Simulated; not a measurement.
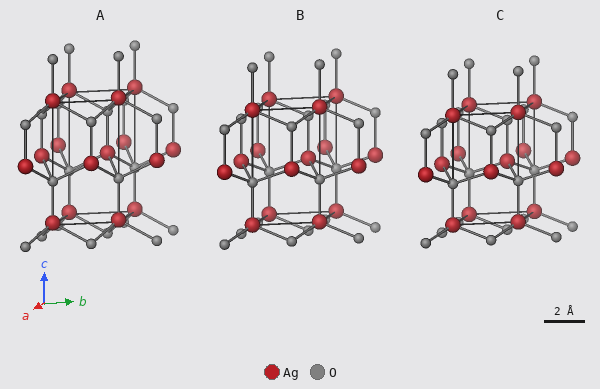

3 geometries from one relaxation of crystalline AgO (a generated structure, set up in P6_3mc) (coarse preliminary run), in shuffled order. A ball-and-stick model of the cell of the calculation, seen slightly off an axis.

Method: DFT PBE, scalar-relativistic, plane waves, PAW. (plane-wave cutoff 420 eV; k-point mesh 6 × 6 × 4; occupations gaussian; smearing width 0.1 eV; no spin polarisation; cell and atoms relaxed; force threshold 0.05 eV/Å; at most 80 steps)

Order the frames from highest to lowest energy.

Answer. C, B, A. They are steps 0, 1, 8, at +116 meV per atom, +23.0 meV per atom relative to the last. The energy falls by 116 meV per atom in 6 accepted moves (8 points after the start). The largest force component goes from 0.18 to 0.022 eV/Å. Pressure: 18.10 GPa at the start and −0.06 GPa at the end. At 2 points the geometry stayed and the basis and grid were re-selected for the new cell (energy shift of 11.8 meV per atom at most each time). The largest moves relative to the cell, 0.11 Å, are those of Ag and O atoms. By element the largest moves are Ag 0.11 Å, O 0.11 Å. Cell: a = b 3.405 → 3.430 Å (+0.7 %), c 5.561 → 6.194 Å (+11.4 %). Volume +13.0 %. Near-neighbour distances that change, for instance: Ag–O 2.085 → 2.212 Å, Ag–O 2.085 → 2.110 Å. Among the angles between lasting bonds that change: Ag–O–Ag 109.5° → 101.6°, O–Ag–O 109.5° → 101.6°, Ag–O–Ag 109.5° → 116.5°. The space group stays P6_3mc (No. 186).

Run time: the PBE cell relaxation behind this (4 atoms in its input) took 11 s of wall time on one thread of AMD EPYC 9R45 (Zen 5), with a peak memory of 0.37 GiB. Command: `dft run input.yaml --threads 1 --pin off --max-ram 2560MiB --backend cpu --events-out ev --progress --plain --runs-dir out`. The host was shared, so the time is rough. The program was a development build.
